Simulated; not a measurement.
**Geometry relaxation of SiH3O3**

SiH3O3, multiplicity 2, computed with wB97X-V/def2-SVP, UKS.

Figures and captions count atoms from 1; the log counts them from 0 in places.

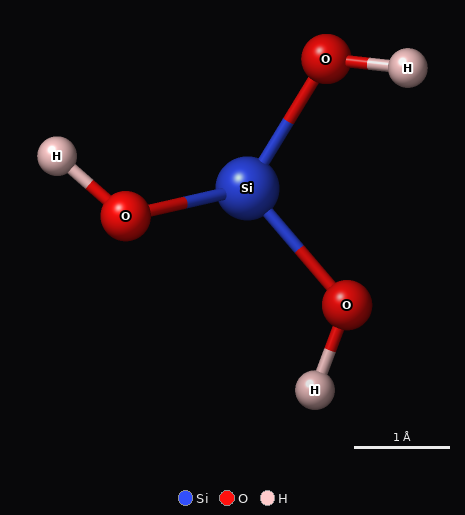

The structure as given in the input (ball-and-stick view, seen at a tilt).

Input file
```yaml
basis:
  gaussian:
    orbitals: def2-SVP
crystal:
  periodic: [false, false, false]
  atoms:
    - {symbol: Si, position_ang: [-0.195800, 0.058700, 0.091000]}
    - {symbol: O, position_ang: [1.117100, -0.067300, 1.049800]}
    - {symbol: O, position_ang: [-0.249900, 1.339100, -0.902700]}
    - {symbol: O, position_ang: [-0.266300, -1.263500, -0.849700]}
    - {symbol: H, position_ang: [1.271400, 0.633000, 1.686700]}
    - {symbol: H, position_ang: [-0.094000, 1.173100, -1.833800]}
    - {symbol: H, position_ang: [-0.165000, -2.120800, -0.434300]}
total_charge: 0
magnetization:
  spin_polarized: true
  initial_magnetization: 1
hamiltonian:
  xc: {name: wB97X-V}
relax: {}
```

Command:
```bash
dft run job.yaml --threads 1 --pin off --max-ram 3480MiB --events-out events.jsonl --progress --plain --runs-dir runs
```

Log
```
The last accepted step is kept in runs//last_step.txt (removed where the run ends without a failure and the disk answers)
Functional definition: wB97X-V
  name "wB97X-V"
  parameter omega = 0.3/bohr
  parameter cx = 0.167
  parameter cx1 = 0.603
  parameter cx2 = 1.194
  parameter css0 = 0.556
  parameter css1 = -0.257
  parameter cos0 = 1.219
  parameter cos1 = -1.850
  parameter b = 6.0
  parameter c = 0.01
  exchange = spin_sum(e_x_unif_sr(omega)*poly(b97_u_x, 1 - cx, cx1, cx2)) + cx*exact_x_sr(omega) + exact_x_lr(omega)
  correlation = spin_sum(e_c_pw_same_spin*poly(b97_u_same, css0, css1))
      + integral(e_c_pw_opposite_spin*poly(b97_u_opposite, cos0, cos1)) + vv10(b, c)
753 factors; integrals over basis functions are off by at most 3.2e-4 eV
240 factors; integrals over basis functions are off by at most 5.3e-7 eV
mean field evaluation 1: about -14050.9846 eV, gradient 4.6e1 eV
mean field evaluation 2: about -14051.4217 eV, gradient 4.7e1 eV
mean field evaluation 4: about -14058.6164 eV, gradient 7.2e-1 eV
mean field evaluation 8: about -14058.6238 eV, gradient 3.4e-2 eV
mean field -14058.62381715 eV, -516.6448960029 hartree, gradient 7.7e-5 eV, S^2 0.751449; 0 other end points of the search recorded, 0 dependent functions left out
the calculation of the forces begins
reference -14058.62381673 eV, -516.6448959875 hartree; 21, 20 occupied and 54, 55 virtual orbitals, 753 factors
relax step   1: F+E_penalty+E_count = -14058.62381715 eV  Δ(F+E_penalty+E_count) = +0.000e0 eV  max|allowed force component| = 1.486e0 eV/Å  Δτ_max = 0.0000 Å  (26 SCF iters, accepted)
these checks for a lower state are left out or cut short: starts, cluster_reference, orbital_swaps, neighbouring_geometries, increment
753 factors; integrals over basis functions are off by at most 3.2e-4 eV
240 factors; integrals over basis functions are off by at most 5.4e-7 eV
mean field evaluation 16: about -14058.6716 eV, gradient 2.2e0 eV
mean field -14058.69419426 eV, -516.6474823137 hartree, gradient 2.5e-5 eV, S^2 0.751590; 0 other end points of the search recorded, 0 dependent functions left out
[... from here on the field's lines of each further geometry are left out, up to the last ...]
relax step   2: F+E_penalty+E_count = -14058.69419426 eV  Δ(F+E_penalty+E_count) = -7.038e-2 eV  max|allowed force component| = 7.406e-1 eV/Å  Δτ_max = 0.0380 Å  (28 SCF iters, accepted)
relax step   3: F+E_penalty+E_count = -14058.72097189 eV  Δ(F+E_penalty+E_count) = -2.678e-2 eV  max|allowed force component| = 1.243e-1 eV/Å  Δτ_max = 0.0246 Å  (28 SCF iters, accepted)
relax step   4: F+E_penalty+E_count = -14058.72257421 eV  Δ(F+E_penalty+E_count) = -1.602e-3 eV  max|allowed force component| = 4.844e-2 eV/Å  Δτ_max = 0.0109 Å  (28 SCF iters, accepted)
relax step   5: F+E_penalty+E_count = -14058.72506575 eV  Δ(F+E_penalty+E_count) = -2.492e-3 eV  max|allowed force component| = 2.005e-1 eV/Å  Δτ_max = 0.0471 Å  (28 SCF iters, accepted)
relax step   6: F+E_penalty+E_count = -14058.72596940 eV  Δ(F+E_penalty+E_count) = -9.036e-4 eV  max|allowed force component| = 7.736e-2 eV/Å  Δτ_max = 0.0117 Å  (28 SCF iters, accepted)
relax step   7: F+E_penalty+E_count = -14058.72651082 eV  Δ(F+E_penalty+E_count) = -5.414e-4 eV  max|allowed force component| = 1.673e-2 eV/Å  Δτ_max = 0.0192 Å  (28 SCF iters, accepted)
relax step   8: F+E_penalty+E_count = -14058.72679939 eV  Δ(F+E_penalty+E_count) = -2.886e-4 eV  max|allowed force component| = 2.032e-2 eV/Å  Δτ_max = 0.0210 Å  (28 SCF iters, accepted)
relax step   9: F+E_penalty+E_count = -14058.72698694 eV  Δ(F+E_penalty+E_count) = -1.876e-4 eV  max|allowed force component| = 5.706e-2 eV/Å  Δτ_max = 0.0272 Å  (28 SCF iters, accepted)
relax step  10: F+E_penalty+E_count = -14058.71515815 eV  Δ(F+E_penalty+E_count) = +1.183e-2 eV  max|allowed force component| = 3.888e-1 eV/Å  Δτ_max = 0.0550 Å  (31 SCF iters, rejected (line search))
relax step  11: F+E_penalty+E_count = -14058.72726244 eV  Δ(F+E_penalty+E_count) = -2.755e-4 eV  max|allowed force component| = 4.796e-2 eV/Å  Δτ_max = 0.0196 Å  (28 SCF iters, accepted)
relax step  12: F+E_penalty+E_count = -14058.72756567 eV  Δ(F+E_penalty+E_count) = -3.032e-4 eV  max|allowed force component| = 6.893e-2 eV/Å  Δτ_max = 0.0237 Å  (28 SCF iters, accepted)
relax step  13: F+E_penalty+E_count = -14058.72761566 eV  Δ(F+E_penalty+E_count) = -4.999e-5 eV  max|allowed force component| = 2.064e-1 eV/Å  Δτ_max = 0.0359 Å  (28 SCF iters, accepted)
relax step  14: F+E_penalty+E_count = -14058.73270287 eV  Δ(F+E_penalty+E_count) = -5.087e-3 eV  max|allowed force component| = 2.908e-1 eV/Å  Δτ_max = 0.2000 Å  (32 SCF iters, accepted)
relax step  15: F+E_penalty+E_count = -14058.73314100 eV  Δ(F+E_penalty+E_count) = -4.381e-4 eV  max|allowed force component| = 3.906e-1 eV/Å  Δτ_max = 0.0642 Å  (30 SCF iters, accepted)
relax step  16: F+E_penalty+E_count = -14058.73421459 eV  Δ(F+E_penalty+E_count) = -1.074e-3 eV  max|allowed force component| = 3.499e-1 eV/Å  Δτ_max = 0.0280 Å  (28 SCF iters, accepted)
relax step  17: F+E_penalty+E_count = -14058.73993031 eV  Δ(F+E_penalty+E_count) = -5.716e-3 eV  max|allowed force component| = 1.541e-2 eV/Å  Δτ_max = 0.0810 Å  (30 SCF iters, accepted)
relax step  18: F+E_penalty+E_count = -14058.74005363 eV  Δ(F+E_penalty+E_count) = -1.233e-4 eV  max|allowed force component| = 3.978e-2 eV/Å  Δτ_max = 0.0132 Å  (26 SCF iters, accepted)
relax step  19: F+E_penalty+E_count = -14058.74010684 eV  Δ(F+E_penalty+E_count) = -5.321e-5 eV  max|allowed force component| = 4.428e-2 eV/Å  Δτ_max = 0.0128 Å  (27 SCF iters, accepted)
the calculation of the forces begins
reference -14058.74018407 eV, -516.6491724082 hartree; 21, 20 occupied and 54, 55 virtual orbitals, 753 factors
relax step  20: F+E_penalty+E_count = -14058.74018475 eV  Δ(F+E_penalty+E_count) = -7.791e-5 eV  max|allowed force component| = 2.499e-3 eV/Å  Δτ_max = 0.0058 Å  (26 SCF iters, accepted)
753 factors; integrals over basis functions are off by at most 4.0e-4 eV
240 factors; integrals over basis functions are off by at most 5.5e-7 eV
mean field evaluation 128: about -14058.7402 eV, gradient 1.9e-2 eV
```

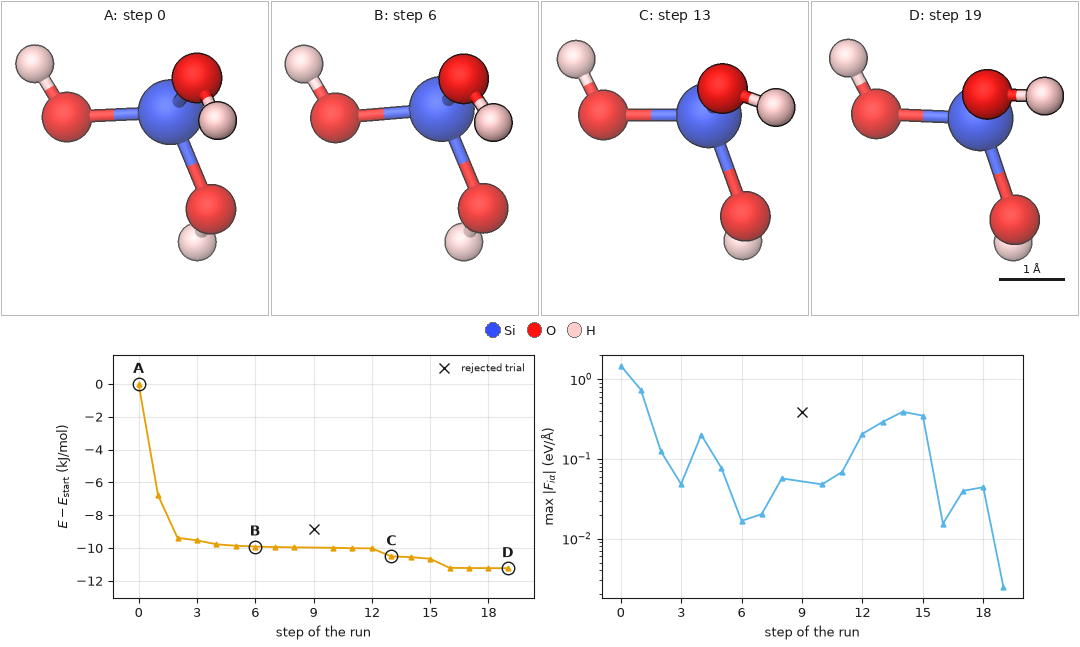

Frames of the relaxation (ball-and-stick view, seen at a tilt) above the curves, on which the letters mark them (the first geometry is step 0 here and step 1 in the log).

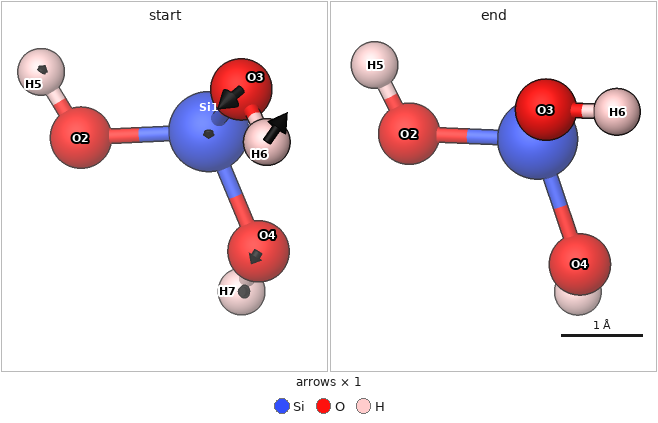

Before (left) and after (right) the relaxation, at one scale (ball-and-stick view, seen at a tilt). The black arrows give the displacements, at true length. The largest move after the best rigid fit is that of H6, 0.46 Å. Largest moves by element: H 0.46 Å, O 0.44 Å, Si 0.10 Å. Among the contacts that change: Si1–O3 1.622 → 1.662 Å, Si1–O2 1.631 → 1.662 Å, O2–H5 0.959 → 0.964 Å. Among the angles that change: O2–Si1–O3 116.6° → 108.1°, Si1–O4–H7 118.2° → 116.2°. Over 19 geometry steps the energy falls by 11.2 kJ/mol. Largest force component: 1.5 eV/Å at the start, 0.0025 eV/Å at the end. The line search rejected the trial step at point 9 (counted from 0) and went back. (Atoms are counted from 1 in the order of the input.)

```
mean field -14058.74018475 eV, -516.6491724332 hartree, gradient 1.0e-5 eV, S^2 0.752047; 1 other end points of the search recorded, 0 dependent functions left out
the calculation of the forces begins
reference -14058.74018407 eV, -516.6491724082 hartree; 21, 20 occupied and 54, 55 virtual orbitals, 753 factors
Total energy: -14058.74018407 eV, -516.6491724082 hartree
Atom 0 at    -0.147354     0.007947     0.010560 Å, force     0.002371    -0.001596     0.000886 eV/Å
Atom 1 at     1.085526    -0.056796     1.123928 Å, force    -0.002499     0.000298    -0.002148 eV/Å
Atom 2 at     0.151893     1.280630    -1.016225 Å, force    -0.000807    -0.000935    -0.000289 eV/Å
Atom 3 at    -0.112043    -1.394048    -0.882142 Å, force     0.000203     0.002249     0.000655 eV/Å
Atom 4 at     1.185142     0.715536     1.692403 Å, force    -0.000053    -0.000902    -0.000219 eV/Å
Atom 5 at    -0.486190     1.411577    -1.727044 Å, force     0.000458     0.000611     0.000103 eV/Å
Atom 6 at    -0.259473    -2.212546    -0.394480 Å, force     0.000329     0.000276     0.001012 eV/Å
Dipole moment:    -0.331886     0.040761     0.168211 e Å
```

Trajectory as extended XYZ (Å, eV, eV/Å), 15 of the 20 frames kept, from step=1 to step=20
```
7
Properties=species:S:1:pos:R:3:forces:R:3 step=1 energy=-14058.62382
Si   -0.1958    0.0587    0.0910   -1.4857   0.1120   1.1453
O     1.1171   -0.0673    1.0498    1.1430  -0.2072   0.3631
O    -0.2499    1.3391   -0.9027    0.1625   1.0426  -0.4821
O    -0.2663   -1.2635   -0.8497    0.0634  -0.8203  -0.9111
H     1.2714    0.6330    1.6867    0.0238   0.1550   0.1831
H    -0.0940    1.1731   -1.8338    0.0469  -0.0363  -0.3988
H    -0.1650   -2.1208   -0.4343    0.0461  -0.2457   0.1005
7
Properties=species:S:1:pos:R:3:forces:R:3 step=2 energy=-14058.69419
Si   -0.2281    0.0633    0.1106   -0.7406   0.0565   0.5057
O     1.1213   -0.0637    1.0467    0.6410  -0.0529   0.2751
O    -0.2446    1.3471   -0.9075    0.0998   0.6016  -0.3449
O    -0.2702   -1.2655   -0.8516   -0.0062  -0.5477  -0.4676
H     1.2825    0.6311    1.6931   -0.0164   0.0337   0.0532
H    -0.0888    1.1681   -1.8422   -0.0040  -0.0464  -0.0568
H    -0.1546   -2.1282   -0.4420    0.0265  -0.0449   0.0353
7
Properties=species:S:1:pos:R:3:forces:R:3 step=4 energy=-14058.72257
Si   -0.2469    0.0711    0.1189    0.0261  -0.0314  -0.0189
O     1.1372   -0.0575    1.0447    0.0098  -0.0074  -0.0165
O    -0.2264    1.3670   -0.9179    0.0223   0.0482   0.0175
O    -0.2860   -1.2757   -0.8569   -0.0231   0.0173  -0.0256
H     1.2814    0.6205    1.7149   -0.0346   0.0001  -0.0045
H    -0.1032    1.1602   -1.8534   -0.0168  -0.0484   0.0178
H    -0.1386   -2.1333   -0.4433    0.0163   0.0217   0.0302
7
Properties=species:S:1:pos:R:3:forces:R:3 step=5 energy=-14058.72507
Si   -0.2393    0.0826    0.1157    0.0713   0.0324  -0.0396
O     1.1481   -0.0611    1.0375   -0.0496   0.0540   0.0298
O    -0.1953    1.3786   -0.9260    0.0097  -0.1159  -0.1638
O    -0.3004   -1.2658   -0.8592    0.0065  -0.0154   0.0477
H     1.2615    0.5955    1.7366   -0.0078  -0.0575  -0.0480
H    -0.1414    1.1347   -1.8637   -0.0237   0.0505   0.2005
H    -0.1157   -2.1122   -0.4339   -0.0064   0.0518  -0.0266
7
Properties=species:S:1:pos:R:3:forces:R:3 step=6 energy=-14058.72597
Si   -0.2343    0.0863    0.1135    0.0191   0.0072  -0.0057
O     1.1488   -0.0616    1.0392   -0.0274   0.0309  -0.0017
O    -0.1893    1.3785   -0.9309    0.0158  -0.0620  -0.0663
O    -0.3010   -1.2635   -0.8585    0.0085   0.0075   0.0248
H     1.2589    0.5893    1.7429   -0.0021  -0.0285  -0.0171
H    -0.1525    1.1318   -1.8662   -0.0127   0.0257   0.0774
H    -0.1132   -2.1084   -0.4330   -0.0012   0.0191  -0.0113
7
Properties=species:S:1:pos:R:3:forces:R:3 step=8 energy=-14058.72680
Si   -0.2242    0.0972    0.1093   -0.0203  -0.0114   0.0113
O     1.1539   -0.0580    1.0377    0.0100   0.0166   0.0062
O    -0.1647    1.3781   -0.9458    0.0126   0.0030  -0.0088
O    -0.3020   -1.2563   -0.8552    0.0012  -0.0021  -0.0055
H     1.2489    0.5651    1.7673    0.0016  -0.0068  -0.0019
H    -0.1899    1.1241   -1.8778   -0.0038   0.0090  -0.0023
H    -0.1044   -2.0978   -0.4285   -0.0013  -0.0083   0.0010
7
Properties=species:S:1:pos:R:3:forces:R:3 step=9 energy=-14058.72699
Si   -0.2168    0.1014    0.1056   -0.0103  -0.0151   0.0058
O     1.1589   -0.0529    1.0373    0.0079   0.0221   0.0161
O    -0.1467    1.3783   -0.9544    0.0045  -0.0185  -0.0571
O    -0.2987   -1.2553   -0.8546    0.0018   0.0038  -0.0039
H     1.2418    0.5525    1.7835   -0.0028  -0.0113  -0.0179
H    -0.2160    1.1245   -1.8852    0.0027   0.0232   0.0549
H    -0.1049   -2.0963   -0.4252   -0.0038  -0.0041   0.0020
7
Properties=species:S:1:pos:R:3:forces:R:3 step=11 energy=-14058.72726
Si   -0.2119    0.0984    0.1033    0.0269   0.0061  -0.0102
O     1.1623   -0.0468    1.0384   -0.0061   0.0074   0.0204
O    -0.1300    1.3757   -0.9558   -0.0123  -0.0180  -0.0446
O    -0.2884   -1.2574   -0.8586   -0.0006  -0.0178   0.0070
H     1.2364    0.5535    1.7893   -0.0027  -0.0055  -0.0130
H    -0.2350    1.1297   -1.8851    0.0020   0.0194   0.0480
H    -0.1160   -2.1009   -0.4244   -0.0072   0.0084  -0.0076
7
Properties=species:S:1:pos:R:3:forces:R:3 step=12 energy=-14058.72757
Si   -0.2039    0.0924    0.0994    0.0433   0.0240  -0.0092
O     1.1654   -0.0412    1.0430   -0.0168  -0.0094   0.0092
O    -0.1111    1.3725   -0.9558   -0.0233  -0.0290  -0.0670
O    -0.2727   -1.2617   -0.8651    0.0051  -0.0472   0.0253
H     1.2310    0.5610    1.7928   -0.0025   0.0027  -0.0024
H    -0.2569    1.1383   -1.8828    0.0048   0.0253   0.0689
H    -0.1344   -2.1088   -0.4245   -0.0106   0.0335  -0.0247
7
Properties=species:S:1:pos:R:3:forces:R:3 step=13 energy=-14058.72762
Si   -0.1913    0.0845    0.0934    0.0525   0.0353  -0.0030
O     1.1686   -0.0360    1.0517   -0.0279  -0.0144  -0.0015
O    -0.0832    1.3677   -0.9569   -0.0578  -0.0643  -0.2054
O    -0.2491   -1.2679   -0.8742    0.0149  -0.1397   0.0783
H     1.2236    0.5726    1.7971   -0.0028   0.0039   0.0003
H    -0.2904    1.1507   -1.8792    0.0378   0.0592   0.2064
H    -0.1607   -2.1194   -0.4250   -0.0167   0.1200  -0.0751
7
Properties=species:S:1:pos:R:3:forces:R:3 step=15 energy=-14058.73314
Si   -0.1442    0.0324    0.0279    0.0610  -0.2814   0.2100
O     1.1281   -0.0390    1.1011   -0.1000  -0.2852  -0.3221
O     0.0908    1.3125   -0.9931    0.1674   0.1085   0.0256
O    -0.1218   -1.3605   -0.8880    0.0373   0.3906  -0.1073
H     1.1887    0.6648    1.7462    0.0168   0.3010   0.2604
H    -0.4554    1.3170   -1.7825   -0.1401   0.0446  -0.2104
H    -0.2687   -2.1750   -0.4046   -0.0423  -0.2782   0.1438
7
Properties=species:S:1:pos:R:3:forces:R:3 step=16 energy=-14058.73422
Si   -0.1442    0.0221    0.0276    0.0512  -0.1953   0.1418
O     1.1189   -0.0396    1.1105   -0.0939  -0.3472  -0.3322
O     0.1043    1.3023   -0.9930    0.2162   0.0836   0.1413
O    -0.1132   -1.3689   -0.8882    0.0401   0.3179  -0.0932
H     1.1889    0.6862    1.7282    0.0304   0.3499   0.2915
H    -0.4602    1.3351   -1.7664   -0.2008   0.0430  -0.2777
H    -0.2769   -2.1848   -0.4117   -0.0431  -0.2520   0.1286
7
Properties=species:S:1:pos:R:3:forces:R:3 step=17 energy=-14058.73993
Si   -0.1395    0.0072    0.0135   -0.0062   0.0154  -0.0061
O     1.0979   -0.0485    1.1224   -0.0041  -0.0006  -0.0058
O     0.1456    1.2801   -1.0173    0.0102   0.0030   0.0143
O    -0.0999   -1.3928   -0.8817   -0.0012   0.0048  -0.0128
H     1.1823    0.7142    1.7061   -0.0028  -0.0014  -0.0094
H    -0.4897    1.4023   -1.7321   -0.0001  -0.0110   0.0075
H    -0.2792   -2.2102   -0.4038    0.0041  -0.0102   0.0122
7
Properties=species:S:1:pos:R:3:forces:R:3 step=19 energy=-14058.74011
Si   -0.1475    0.0061    0.0124    0.0106   0.0147  -0.0104
O     1.0856   -0.0559    1.1256    0.0005   0.0318   0.0260
O     0.1513    1.2805   -1.0131   -0.0443   0.0011  -0.0367
O    -0.1095   -1.3941   -0.8829   -0.0031  -0.0143   0.0078
H     1.1865    0.7198    1.6906   -0.0048  -0.0362  -0.0257
H    -0.4853    1.4095   -1.7271    0.0383  -0.0084   0.0442
H    -0.2636   -2.2136   -0.3984    0.0027   0.0113  -0.0052
7
Properties=species:S:1:pos:R:3:forces:R:3 step=20 energy=-14058.74019
Si   -0.1474    0.0079    0.0106    0.0024  -0.0016   0.0009
O     1.0855   -0.0568    1.1239   -0.0025   0.0003  -0.0021
O     0.1519    1.2806   -1.0162   -0.0008  -0.0009  -0.0003
O    -0.1120   -1.3940   -0.8821    0.0002   0.0022   0.0007
H     1.1851    0.7155    1.6924   -0.0001  -0.0009  -0.0002
H    -0.4862    1.4116   -1.7270    0.0005   0.0006   0.0001
H    -0.2595   -2.2125   -0.3945    0.0003   0.0003   0.0010
```

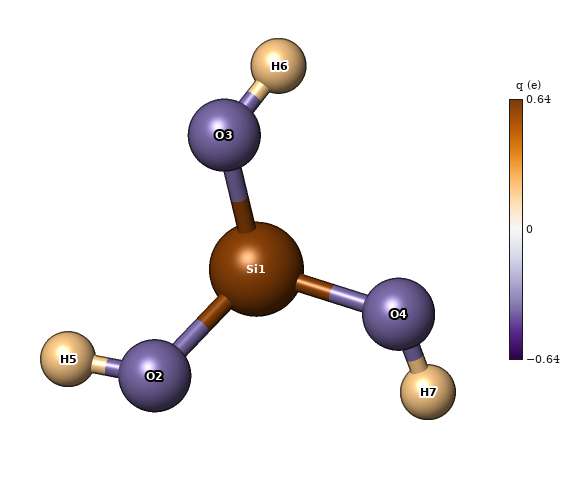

Mulliken charges, as the colour of each atom (ball-and-stick view, seen on its broad side; atoms are numbered from 1 in the order of the input). By element: Si +0.61, O −0.40 and H +0.20 e.

Results in brief

- outcome: converged
- total energy: −516.649172 hartree
- basis functions: 75
- largest force: 0.003 eV/Å
- ⟨S²⟩: 0.752
- SCF solution under orbital rotations: stable
- dipole moment: 1.80 D
- hardware: 1 thread of Arm Neoverse V2, 24 GiB of memory available, shared host
- wall time: 2.9 min
- peak memory: 0.29 GiB
